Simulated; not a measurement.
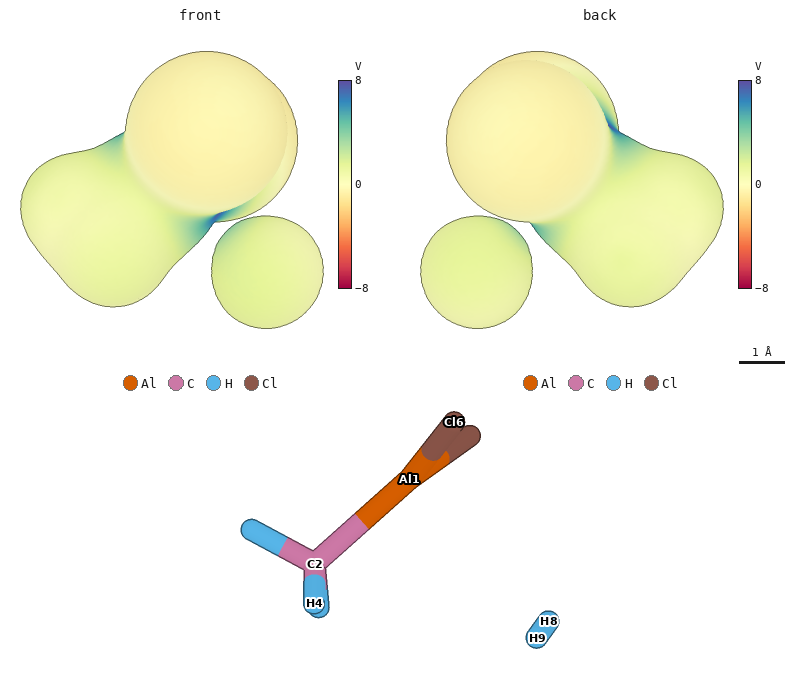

CH$_{3}$AlCl$_{2}$···H$_{2}$. The electrostatic potential painted on the density surface at 0.004 e/bohr³, seen from the front and from behind; red is negative and blue positive. The bare structure is drawn below in the same view.

Method: RHF/def2-SVP.

| atom | x (Å) | y (Å) | z (Å) |
| --- | --- | --- | --- |
| Al | 0.0519 | 0.2221 | 0.3234 |
| C | 0.0442 | 0.4469 | 2.2518 |
| H | -0.8782 | 0.0709 | 2.7002 |
| H | 0.8917 | -0.0594 | 2.7199 |
| H | 0.1216 | 1.5091 | 2.5056 |
| Cl | 1.8460 | 0.0640 | -0.7626 |
| Cl | -1.7281 | 0.1916 | -0.7988 |
| H | -0.7231 | -2.7371 | 0.5323 |
| H | -0.0542 | -2.8518 | 0.8438 |

> Where is the surface potential most negative and most positive?

The most negative region (about −0.8 V) lies over Cl6 and Cl7, the most positive (about +7.0 V) over Al1.

Time and hardware: the run behind this (9 atoms in its input) took 47 s on one thread of Arm Neoverse V2, with a peak memory of 0.17 GiB. The host was shared with other jobs. The program was a development build.
